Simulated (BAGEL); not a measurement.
**CH5AlCl− (SMILES [AlH3-][CH2]Cl) at RI-MP2/6-311+G(d,p) (density fitting with qzvpp-jkfit)**

Aim: the energy change on altering one bond length of CH5AlCl− at RI-MP2/6-311+G** (density fitting with qzvpp-jkfit), from 2 runs. 

Program for the calculation: BAGEL 1.2.2.

## Step 1: Starting point

The species is CH5AlCl− (8 atoms), meant as a singlet with charge -1. SMILES: `[AlH3-][CH2]Cl`. Geometry: a GFN2-xTB relaxation, a rough one for these elements and not checked as a minimum.

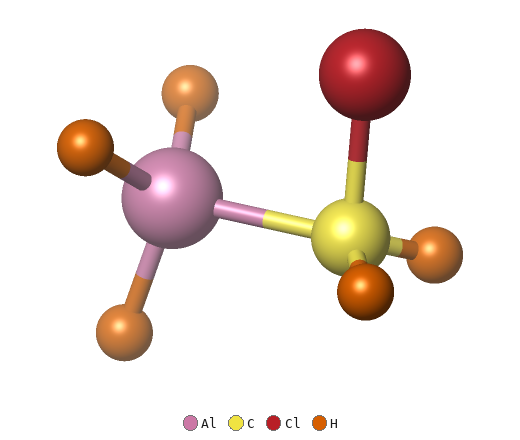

Viewed from a chosen angle; aluminium pink, carbon yellow, chlorine red, hydrogen orange.

## Step 2: The energy at RI-MP2/6-311+G(d,p) (density fitting with qzvpp-jkfit)

Input file calc.json:

```json
{ "bagel" : [

{
  "title" : "molecule",
  "basis" : "6-311+gss.json",
  "df_basis" : "qzvpp-jkfit",
  "angstrom" : true,
  "geometry" : [
    { "atom" : "Al", "xyz" : [       0.529040,      -0.743220,      -0.468830 ] },
    { "atom" : "C", "xyz" : [      -0.552420,       0.890100,       0.205470 ] },
    { "atom" : "Cl", "xyz" : [      -0.533410,       0.194120,       1.856290 ] },
    { "atom" : "H", "xyz" : [      -0.360650,      -2.052420,      -0.197210 ] },
    { "atom" : "H", "xyz" : [       0.735250,      -0.451850,      -2.037860 ] },
    { "atom" : "H", "xyz" : [       1.917270,      -0.772390,       0.337780 ] },
    { "atom" : "H", "xyz" : [      -0.118540,       1.892390,       0.322350 ] },
    { "atom" : "H", "xyz" : [      -1.616540,       1.043260,      -0.017970 ] }
  ]
},

{
  "title" : "hf",
  "charge" : -1
},

{
  "title" : "mp2",
  "charge" : -1,
  "ncore" : 11
}

]}
```

The basis set 6-311+G** is read from a file made from the Basis Set Exchange's data (not shown).

Run with:

```console
$ BAGEL_NUM_THREADS=1 BAGEL calc.json > calc.out
```

Output:

```text
* using 1 threads per process

  ===============================================================
  ===============================================================

  *** Geometry ***

  { "atom" : "Al", "xyz" : [      0.999741,     -1.404482,     -0.885960 ] },
  { "atom" : "C", "xyz" : [     -1.043923,      1.682045,      0.388282 ] },
  { "atom" : "Cl", "xyz" : [     -1.007999,      0.366834,      3.507880 ] },
  { "atom" : "H", "xyz" : [     -0.681530,     -3.878512,     -0.372673 ] },
  { "atom" : "H", "xyz" : [      1.389421,     -0.853873,     -3.850997 ] },
  { "atom" : "H", "xyz" : [      3.623115,     -1.459606,      0.638312 ] },
  { "atom" : "H", "xyz" : [     -0.224008,      3.576099,      0.609153 ] },
  { "atom" : "H", "xyz" : [     -3.054818,      1.971476,     -0.033958 ] },

  Number of auxiliary basis functions:      421

  Since a DF basis is specified, we compute 2- and 3-index integrals:
    o Being stored without compression. Storage requirement is 0.042 GB

  Number of basis functions:      112
  Number of electrons      :       41

    * METHOD: MOLECULE                             0.20

  *** RHF ***

  === Nuclear Repulsion ===
   137.3152198111

      * DIIS with orbital gradients will be used.

  === RHF iteration (6-311+gss.json) ===
      0       -742.05975747          0.01648458           0.07
      1       -742.18142982          0.00844260           0.07
      2       -742.21262550          0.00128937           0.07
      3       -742.21399900          0.00029938           0.07
      4       -742.21408634          0.00009093           0.07
      5       -742.21409742          0.00003023           0.07
      6       -742.21409911          0.00000953           0.07
      7       -742.21409929          0.00000292           0.07
      8       -742.21409931          0.00000096           0.07
      9       -742.21409931          0.00000042           0.07
     10       -742.21409931          0.00000013           0.07
     11       -742.21409931          0.00000003           0.07
     12       -742.21409931          0.00000001           0.07
     13       -742.21409931          0.00000000           0.07
    * SCF iteration converged.

    * Permanent dipole moment:
           (    0.970891,    -1.271221,    -1.099291) a.u.

    * METHOD: HF                                   1.12

  *** RHF ***

  === Nuclear Repulsion ===
   137.3152198111

      * DIIS with orbital gradients will be used.

  === RHF iteration (6-311+gss.json) ===
      0       -742.21409931          0.00000000           0.07
    * SCF iteration converged.

    * Permanent dipole moment:
           (    0.970891,    -1.271221,    -1.099291) a.u.

  === DF-MP2 calculation ===

    * freezing 11 orbitals
    * 3-index integral transformation done
    * assembly done

      MP2 correlation energy:   -0.3877132975      0.04

      MP2 total energy:       -742.6018126079

    * METHOD: MP2                                  0.19

  ===============================================================
```

It took 1.6 s on 1 thread of Arm Neoverse V1, shared host; peak memory 0.13 GiB.

## Step 3: The distorted shape, same level

Input file job.json:

```json
{ "bagel": [

{
  "title": "molecule",
  "basis": "6-311+gss.json",
  "df_basis": "qzvpp-jkfit",
  "angstrom": true,
  "geometry": [
    { "atom": "Al", "xyz": [    1.069791,   -1.559911,   -0.805993 ] },
    { "atom": "C", "xyz": [   -0.552420,    0.890100,    0.205470 ] },
    { "atom": "Cl", "xyz": [   -0.533410,    0.194120,    1.856290 ] },
    { "atom": "H", "xyz": [    0.180101,   -2.869111,   -0.534373 ] },
    { "atom": "H", "xyz": [    1.276001,   -1.268541,   -2.375023 ] },
    { "atom": "H", "xyz": [    2.458021,   -1.589081,    0.000617 ] },
    { "atom": "H", "xyz": [   -0.118540,    1.892390,    0.322350 ] },
    { "atom": "H", "xyz": [   -1.616540,    1.043260,   -0.017970 ] }
  ]
},
{ "title": "hf", "charge": -1 },
{ "title": "mp2", "charge": -1, "ncore": 11 }

]}
```

The basis set 6-311+G** is read from a file made from the Basis Set Exchange's data (not shown).

Run with:

```console
$ BAGEL_NUM_THREADS=1 BAGEL job.json > job.out
```

Output:

```text
* using 1 threads per process

  ===============================================================
  ===============================================================

  *** Geometry ***

  { "atom" : "Al", "xyz" : [      2.021612,     -2.947805,     -1.523106 ] },
  { "atom" : "C", "xyz" : [     -1.043923,      1.682045,      0.388282 ] },
  { "atom" : "Cl", "xyz" : [     -1.007999,      0.366834,      3.507880 ] },
  { "atom" : "H", "xyz" : [      0.340342,     -5.421834,     -1.009819 ] },
  { "atom" : "H", "xyz" : [      2.411292,     -2.397195,     -4.488143 ] },
  { "atom" : "H", "xyz" : [      4.644987,     -3.002928,      0.001166 ] },
  { "atom" : "H", "xyz" : [     -0.224008,      3.576099,      0.609153 ] },
  { "atom" : "H", "xyz" : [     -3.054818,      1.971476,     -0.033958 ] },

  Number of auxiliary basis functions:      421

  Since a DF basis is specified, we compute 2- and 3-index integrals:
    o Being stored without compression. Storage requirement is 0.042 GB

  Number of basis functions:      112
  Number of electrons      :       41

    * METHOD: MOLECULE                             0.20

  *** RHF ***

  === Nuclear Repulsion ===
   116.6170500485

      * DIIS with orbital gradients will be used.

  === RHF iteration (6-311+gss.json) ===
      0       -742.00950482          0.01584959           0.07
      1       -742.12201190          0.00941363           0.07
      2       -742.15980108          0.00127812           0.07
      3       -742.16148401          0.00039419           0.07
      4       -742.16165483          0.00012886           0.07
      5       -742.16169144          0.00005377           0.07
      6       -742.16169901          0.00001363           0.07
      7       -742.16169946          0.00000373           0.07
      8       -742.16169949          0.00000123           0.07
      9       -742.16169950          0.00000066           0.07
     10       -742.16169950          0.00000021           0.07
     11       -742.16169950          0.00000008           0.07
     12       -742.16169950          0.00000003           0.07
     13       -742.16169950          0.00000001           0.07
     14       -742.16169950          0.00000000           0.07
    * SCF iteration converged.

    * Permanent dipole moment:
           (    0.389390,    -0.434806,    -0.631918) a.u.

    * METHOD: HF                                   1.24

  *** RHF ***

  === Nuclear Repulsion ===
   116.6170500485

      * DIIS with orbital gradients will be used.

  === RHF iteration (6-311+gss.json) ===
      0       -742.16169950          0.00000000           0.07
    * SCF iteration converged.

    * Permanent dipole moment:
           (    0.389391,    -0.434806,    -0.631918) a.u.

  === DF-MP2 calculation ===

    * freezing 11 orbitals
    * 3-index integral transformation done
    * assembly done

      MP2 correlation energy:   -0.3841491876      0.04

      MP2 total energy:       -742.5458486836

    * METHOD: MP2                                  0.20

  ===============================================================
```

Run time: 1.8 s. Hardware: 1 thread of Arm Neoverse V1, shared host; peak memory 0.13 GiB.

## Step 4: Outcome

Level: RI-MP2/6-311+G** (density fitting with qzvpp-jkfit), 11 core orbitals frozen.

| quantity | value |
| --- | --- |
| first shape: total energy | -742.60181 Eh |
| first shape: correlation energy (11 core orbitals frozen) | -387.7 mEh |
| distorted shape: total energy | -742.54585 Eh |
| distorted shape: correlation energy (11 core orbitals frozen) | -384.1 mEh |
| energy change with the Al1–C2 bond stretched from 2.072 to 3.108 Å | 1.523 eV |

With the Al1–C2 bond stretched from 2.072 to 3.108 Å the energy rises by 1.52 eV (35 kcal/mol). The first shape isn't relaxed at this level, so the change isn't measured from a minimum.
